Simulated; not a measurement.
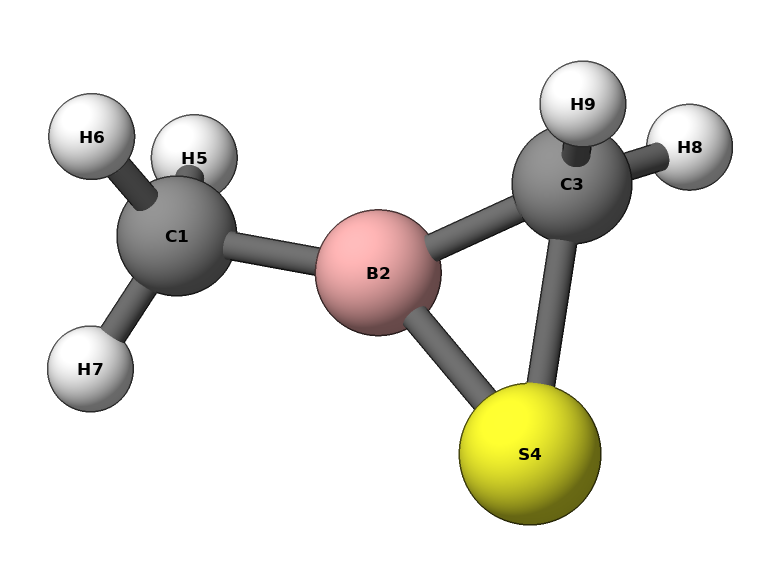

The questions are on Mulliken charges. Computed geometry: PBE-D4/def2-SVP optimisation. No frequency run is at hand to confirm it as a minimum. Level of theory: RKS PBE-D4/def2-SVP.

**Which atom carries the highest charge (most positive or least negative)?**

H8, H9 (0.08 e).

**And the lowest?**

C3 (−0.14 e).

Give the Mulliken charges atom by atom.

```json
{"atom": "C1", "value (e)": "−0.05"}
{"atom": "B2", "value (e)": "−0.08"}
{"atom": "C3", "value (e)": "−0.14"}
{"atom": "S4", "value (e)": "−0.08"}
{"atom": "H5", "value (e)": "0.06"}
{"atom": "H6", "value (e)": "0.06"}
{"atom": "H7", "value (e)": "0.06"}
{"atom": "H8", "value (e)": "0.08"}
{"atom": "H9", "value (e)": "0.08"}
```

Mulliken values depend strongly on the basis set and can even reverse the polarity of a bond.

Timing: the run behind this (9 atoms in its input) needed 22 s on 2 threads of Arm Neoverse V1. The command was `dft run in.yaml --threads 2 --pin off --events-out ev --progress --plain --max-ram 4352MiB`. The host was shared with other jobs. The program was a development build.
